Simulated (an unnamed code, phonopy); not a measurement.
# AlIn (hypothetical): energy less the reference against volume, fitted and tested on a withheld row

System: AlIn (hypothetical), 1 Al and 1 In in the cell, space group Fm-3m. From the study “AlIn (hypothetical, Fm-3m): a volume series of phonon spectra”.

Method: DFT PBE, scalar-relativistic, plane waves, PAW (unnamed code). Settings shared by all rows: cutoff 420 eV. Imaginary modes appear at V/V0 = 0.97, 0.985, 1, 1.015, 1.03 and 1.05, so too few stable volumes remain for a free-energy fit. In a metal soft modes also hang on the k-mesh and the smearing, which were not converged here.

Results; the value marked ? is withheld:

```
volume (Å³/atom)  energy less the reference (meV/atom)
          23.642                                 3.132
          24.008                                 0.764
          24.373                                 0.000
          24.739                                 0.686
          25.105                                     ?
          25.592                                 7.343
```

**Question.** Fit the rows given and predict the energy less the reference at volume = 25.105 Å³/atom.

**Law.** Energy against volume follows the Birch–Murnaghan form, which is a polynomial in the Eulerian strain: second order (which fixes B′ at 4), a parabola in t = (V/24.739)^(−2/3) − 1. In symbols, E = c0 + c1 t + c2 t², with energy less the reference in meV/atom.

**Fit.** Least squares on 5 rows gives c0 = 0.67806, c1 = -139.09 and c2 = 7127.63.

```
volume (Å³/atom)          t  computed      fit  computed − fit
          23.642   0.030699     3.132   3.1255          0.0065
          24.008   0.020197     0.764   0.7764         -0.0124
          24.373  0.0099862     0.000  -0.0001          0.0001
          24.739          0     0.686   0.6781          0.0079
          25.592  -0.022346     7.343   7.3452         -0.0022
```

The slope vanishes at t = 0.009757, so the minimum lies at V = 24.739 × (1 + t)^(−3/2) = 24.38 Å³/atom. There B = V d²E/dV² = (4/9)(1 + t)² (d²E/dt²) / V = 42.5 GPa.

**Prediction.** At volume = 25.105 Å³/atom, t = -0.0097429, so the law predicts 2.7098 meV/atom. The computed value is 2.705 meV/atom, 0.0048 below the prediction. The row lies between fitted rows, so this is an interpolation. The miss is smaller than the rms residual of the fit, 0.0073.

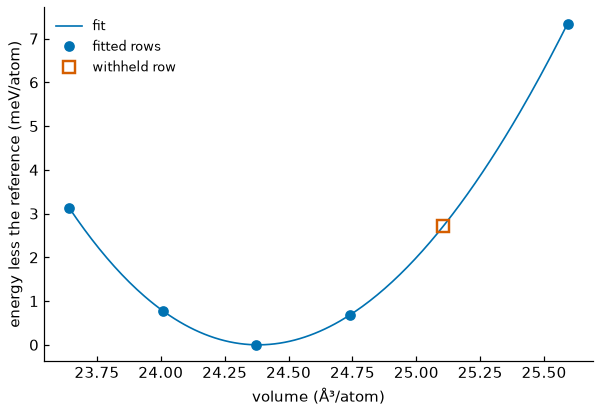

The rows, the fitted law and the withheld row.

Wall times in the study that this comes from, which may hold more runs than are used here (unnamed code, PBE, AlIn, 2 atoms, cutoff 420 eV), all on 4 threads of Intel Xeon Platinum 8259CL at 2.50GHz (Skylake/Cascade Lake), shared host:

| run | k-mesh | q-mesh | runs | wall time |
| --- | --- | --- | --- | --- |
| SCF | 6×6×6 | – | 1 | 5 s |
| cell relaxation | 6×6×6 | – | 1 | 3.3 s |
| cell relaxation | 12×12×12 | – | 2 | 3.6 s each |
| DFPT phonons | 12×12×12 | 4×4×4 | 6 | 3.3 to 4.4 min each |
| SCF | 12×12×12 | – | 6 | 0.93 to 1.6 s each |

[Logs are printed without paths, hosts, clocks, repeated set-up lines and the standing remarks that a program may print on its own settings, such as how far it seeks lower states.]

[Hosts, paths, dates, database ids (printed as entryN), source tags and the programs' standing remarks are cut or masked in the printed files.]

[A step with changed settings may run another functional than the one named; its input shows which.]
